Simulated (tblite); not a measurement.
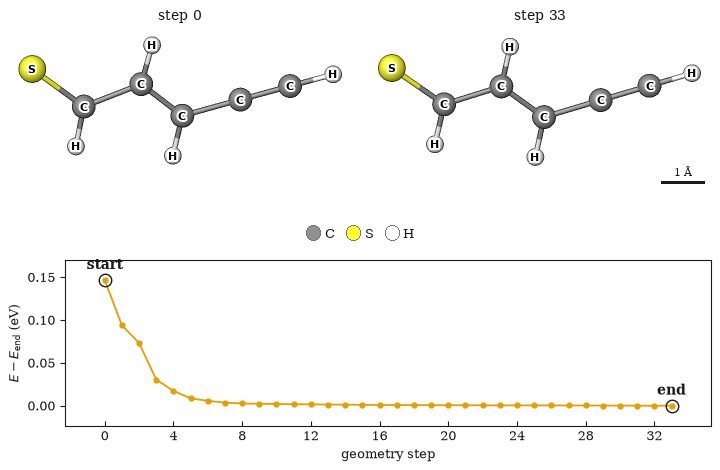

First and last geometry of a relaxation of C5H4S, with the history of the run. A ball-and-stick model, seen at a tilt.

The calculation used GFN2-xTB geometry optimisation, gas phase in tblite 0.8.0. 

Read the history and describe the run.

It converged. An H atom moves most after the best rigid fit: 0.073 Å. By element the largest moves are H 0.073 Å, C 0.061 Å, S 0.034 Å. Some distances before and after: C–C 1.461 → 1.417 Å, C–C 1.422 → 1.398 Å, C–C 1.334 → 1.352 Å, C–C 1.218 → 1.204 Å. Among the angles between lasting bonds that change: C–C–H 124.3° → 117.2°, C–C–C 116.7° → 122.6°, C–C–S 117.9° → 123.5°. After 33 geometry steps the energy has fallen by 0.147 eV.
